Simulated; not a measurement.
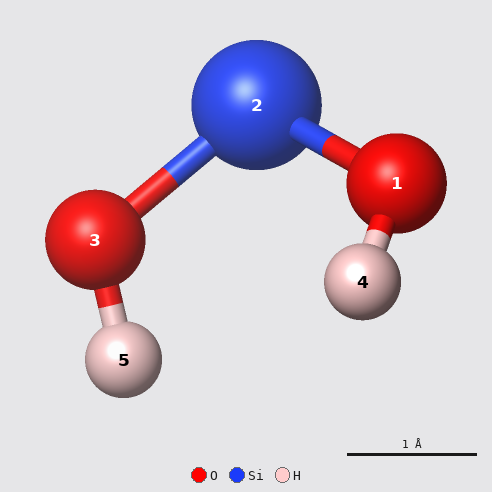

The picture comes from a calculation with the program.

Numbered structure. Geometry: moved along internal coordinates away from the minimum.

### What is the geometry at O1?

O1 has 2 neighbours (Si2 at 1.64, H4 at 0.96 Å); the arrangement is bent.

### What is the geometry at Si2?

Si2 has 2 neighbours (O1 at 1.64, O3 at 1.66 Å); the arrangement is bent.

### What is the geometry at O3?

O3 has 2 neighbours (Si2 at 1.66, H5 at 0.96 Å); the arrangement is bent.

The run behind this (5 atoms in its input) took 1 s of wall time on 2 threads (processor not recorded). The program was a development build.
